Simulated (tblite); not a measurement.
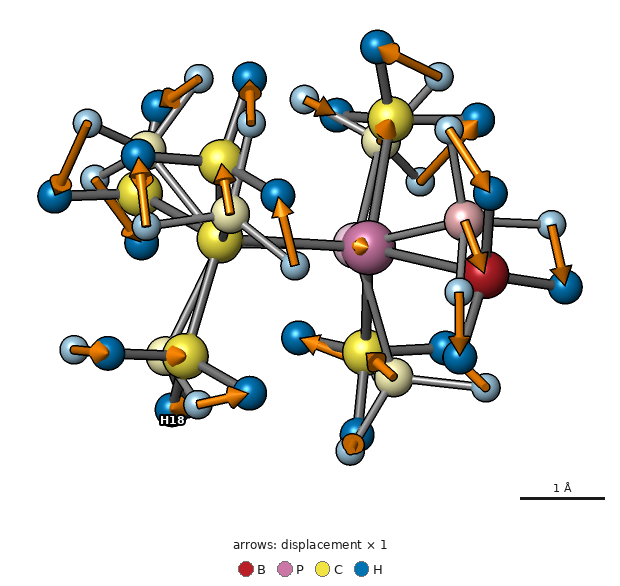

A relaxation of C$_{6}$H$_{18}$BP. The starting structure is drawn faded, the final one solid; orange arrows show the displacements, at their true length. The two geometries are superimposed by the best rigid fit.

The picture is a ball-and-stick view, seen at a tilt.

Method: GFN2-xTB geometry optimisation, gas phase in tblite. 

Atoms of which element are displaced furthest, and by how much?

Hydrogen: up to 1.44 Å, against 0.70 Å for carbon.

Describe the change and its energy.

An H atom moves most after the best rigid fit: 1.44 Å. Largest moves by element: H 1.44 Å, C 0.70 Å, B 0.70 Å, P 0.25 Å. Some distances before and after: C–P 1.783 → 1.881 Å, C–H 1.128 → 1.089 Å, C–P 1.804 → 1.836 Å, C–C 1.504 → 1.528 Å. Among the angles between lasting bonds that change: C–P–C 115.8° → 104.9°, B–P–C 108.4° → 118.9°, C–P–C 114.4° → 104.6°. Groups turn about C–P by about 60°, C–P by about 45°, C–P by about 40°. After 175 geometry steps the energy has fallen by 30.0 kcal/mol. The run took 1.6 s on 1 thread of Arm Neoverse V1, on a shared host.
